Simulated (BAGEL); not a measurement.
# CH4AlClS (SMILES [CH3][Al]([SH])[Cl]): HF/3-21G (density fitting with qzvpp-jkfit)

Aim: the vertical singlet–triplet gap of CH4AlClS at HF/3-21G (density fitting with qzvpp-jkfit), from 2 runs. 

The results are computed with BAGEL 1.2.2.

32 further runs of the same task are left out: 32 set aside as unsound or not needed.

### Step 1. The system as given

CH4AlClS: 8 atoms, total charge 0, spin state singlet. SMILES: `[CH3][Al]([SH])[Cl]`. The coordinates come from a PBE0-D4/def2-TZVP relaxation. This is one conformer, not always the lowest.

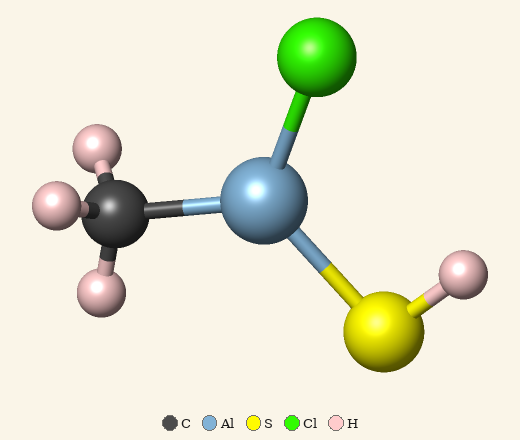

The structure, seen from a chosen angle (carbon dark grey, aluminium light blue, sulfur yellow, chlorine green, hydrogen pink).

### Step 2. A single-point energy at HF/3-21G (density fitting with qzvpp-jkfit)

File hf.json:

```json
{ "bagel" : [

{
  "title" : "molecule",
  "basis" : "3-21g",
  "df_basis" : "qzvpp-jkfit",
  "angstrom" : true,
  "geometry" : [
    { "atom" : "C", "xyz" : [      -0.334100,       1.323200,      -0.264000 ] },
    { "atom" : "Al", "xyz" : [       0.071000,      -0.559300,      -0.098400 ] },
    { "atom" : "S", "xyz" : [       0.975200,      -1.393500,       1.697300 ] },
    { "atom" : "Cl", "xyz" : [      -0.348800,      -1.896500,      -1.664600 ] },
    { "atom" : "H", "xyz" : [      -1.400800,       1.472800,      -0.453600 ] },
    { "atom" : "H", "xyz" : [      -0.065100,       1.877700,       0.637700 ] },
    { "atom" : "H", "xyz" : [       0.205500,       1.760200,      -1.109000 ] },
    { "atom" : "H", "xyz" : [       0.989200,      -2.641800,       1.198900 ] }
  ]
},

{
  "title" : "hf"
},

{
  "title" : "print",
  "file" : "orbitals.molden",
  "orbitals" : true
}

]}
```

Command:

```bash
$ BAGEL_NUM_THREADS=1 BAGEL hf.json > hf.out
```

The program printed:

```text
* using 1 threads per process

  ===============================================================
  ===============================================================

  *** Geometry ***

  { "atom" : "C", "xyz" : [     -0.631357,      2.500486,     -0.498888 ] },
  { "atom" : "Al", "xyz" : [      0.134171,     -1.056924,     -0.185949 ] },
  { "atom" : "S", "xyz" : [      1.842861,     -2.633333,      3.207432 ] },
  { "atom" : "Cl", "xyz" : [     -0.659136,     -3.583866,     -3.145638 ] },
  { "atom" : "H", "xyz" : [     -2.647128,      2.783189,     -0.857180 ] },
  { "atom" : "H", "xyz" : [     -0.123021,      3.548339,      1.205078 ] },
  { "atom" : "H", "xyz" : [      0.388339,      3.326296,     -2.095706 ] },
  { "atom" : "H", "xyz" : [      1.869317,     -4.992278,      2.265593 ] },

  Number of auxiliary basis functions:      531

  Since a DF basis is specified, we compute 2- and 3-index integrals:
    o Being stored without compression. Storage requirement is 0.013 GB

  Number of basis functions:       56
  Number of electrons      :       56

    * METHOD: MOLECULE                             0.15

  *** RHF ***

  === Nuclear Repulsion ===
   240.1376582031

      * DIIS with orbital gradients will be used.

  === RHF iteration (3-21g) ===
      0      -1133.47922489          0.01434422           0.04
      1      -1133.54927146          0.00449415           0.04
      2      -1133.55671996          0.00099611           0.04
      3      -1133.55718822          0.00013882           0.04
      4      -1133.55720532          0.00004753           0.04
      5      -1133.55720772          0.00001089           0.04
      6      -1133.55720789          0.00000262           0.04
      7      -1133.55720790          0.00000038           0.04
      8      -1133.55720790          0.00000011           0.04
      9      -1133.55720790          0.00000004           0.04
     10      -1133.55720790          0.00000001           0.04
    * SCF iteration converged.

    * Permanent dipole moment:
           (    0.140767,    -0.696809,     0.039595) a.u.

    * METHOD: HF                                   0.55

    * METHOD: PRINT                                0.00

  ===============================================================
```

Wall time 1.1 s (1 thread of Intel Xeon 6975P-C (Granite Rapids), shared host); peak memory 0.094 GiB.

### Step 3. The triplet

File calc.json:

```json
{ "bagel" : [

{
  "title" : "molecule",
  "basis" : "3-21g",
  "df_basis" : "qzvpp-jkfit",
  "angstrom" : true,
  "geometry" : [
    { "atom" : "C", "xyz" : [      -0.334100,       1.323200,      -0.264000 ] },
    { "atom" : "Al", "xyz" : [       0.071000,      -0.559300,      -0.098400 ] },
    { "atom" : "S", "xyz" : [       0.975200,      -1.393500,       1.697300 ] },
    { "atom" : "Cl", "xyz" : [      -0.348800,      -1.896500,      -1.664600 ] },
    { "atom" : "H", "xyz" : [      -1.400800,       1.472800,      -0.453600 ] },
    { "atom" : "H", "xyz" : [      -0.065100,       1.877700,       0.637700 ] },
    { "atom" : "H", "xyz" : [       0.205500,       1.760200,      -1.109000 ] },
    { "atom" : "H", "xyz" : [       0.989200,      -2.641800,       1.198900 ] }
  ]
},

{ "title" : "uhf", "nopen" : 2 },

{ "title" : "print", "file" : "orbitals.molden", "orbitals" : true }

]}
```

Command:

```bash
$ BAGEL_NUM_THREADS=1 BAGEL calc.json > calc.out
```

The program printed:

```text
* using 1 threads per process

  ===============================================================
  ===============================================================

  *** Geometry ***

  { "atom" : "C", "xyz" : [     -0.631357,      2.500486,     -0.498888 ] },
  { "atom" : "Al", "xyz" : [      0.134171,     -1.056924,     -0.185949 ] },
  { "atom" : "S", "xyz" : [      1.842861,     -2.633333,      3.207432 ] },
  { "atom" : "Cl", "xyz" : [     -0.659136,     -3.583866,     -3.145638 ] },
  { "atom" : "H", "xyz" : [     -2.647128,      2.783189,     -0.857180 ] },
  { "atom" : "H", "xyz" : [     -0.123021,      3.548339,      1.205078 ] },
  { "atom" : "H", "xyz" : [      0.388339,      3.326296,     -2.095706 ] },
  { "atom" : "H", "xyz" : [      1.869317,     -4.992278,      2.265593 ] },

  Number of auxiliary basis functions:      531

  Since a DF basis is specified, we compute 2- and 3-index integrals:
    o Being stored without compression. Storage requirement is 0.013 GB

  Number of basis functions:       56
  Number of electrons      :       56

    * METHOD: MOLECULE                             0.21

  *** Open-shell HF ***

  === Nuclear Repulsion ===
   240.1376582031

      * DIIS with orbital gradients will be used.

  === UHF iteration (3-21g) ===
      0      -1133.19554737          0.03305413           0.08
      1      -1133.30826563          0.01383935           0.08
      2      -1133.32589856          0.00610042           0.08
      3      -1133.32972462          0.00080518           0.07
      4      -1133.33071327          0.00028820           0.07
      5      -1133.33091514          0.00014986           0.08
      6      -1133.33099305          0.00004296           0.08
      7      -1133.33100288          0.00002812           0.08
      8      -1133.33100796          0.00002625           0.08
      9      -1133.33100904          0.00002729           0.08
     10      -1133.33100603          0.00002117           0.08
     11      -1133.33100511          0.00001390           0.08
     12      -1133.33100635          0.00001093           0.08
     13      -1133.33100765          0.00000817           0.08
     14      -1133.33100889          0.00000350           0.08
     15      -1133.33100908          0.00000147           0.08
     16      -1133.33100910          0.00000108           0.08
     17      -1133.33100911          0.00000110           0.08
     18      -1133.33100910          0.00000108           0.08
     19      -1133.33100910          0.00000099           0.08
     20      -1133.33100910          0.00000079           0.08
     21      -1133.33100910          0.00000040           0.08
     22      -1133.33100910          0.00000027           0.08
     23      -1133.33100910          0.00000020           0.08
     24      -1133.33100910          0.00000010           0.08
     25      -1133.33100910          0.00000006           0.08
     26      -1133.33100910          0.00000004           0.08
     27      -1133.33100910          0.00000004           0.08
     28      -1133.33100910          0.00000003           0.08
     29      -1133.33100910          0.00000002           0.08
     30      -1133.33100910          0.00000001           0.08
     31      -1133.33100910          0.00000001           0.08
    * SCF iteration converged.

    * S^2 (UHF) is 2.0096

    * Permanent dipole moment:
           (   -0.695846,    -0.164681,    -1.729809) a.u.

    * METHOD: UHF                                  2.60

    * METHOD: PRINT                                0.00

  ===============================================================
```

It took 3.3 s on 1 thread of Intel Xeon 6975P-C (Granite Rapids), shared host; peak memory 0.097 GiB.

### Step 4. Outcome

At HF/3-21G (density fitting with qzvpp-jkfit):

| quantity | value |
| --- | --- |
| singlet: total energy | -1133.55721 Eh |
| singlet: dipole moment | 1.81 D |
| singlet: HOMO energy | -10.93 eV |
| singlet: LUMO energy | 1.72 eV |
| singlet: HOMO–LUMO gap | 12.65 eV |
| triplet: total energy | -1133.33101 Eh |
| triplet: dipole moment | 4.76 D |
| triplet: ⟨S²⟩ | 2.010 |
| vertical energy of the triplet above the singlet | 6.155 eV |

At this shape the triplet lies 6.16 eV (594 kJ/mol) above the singlet.
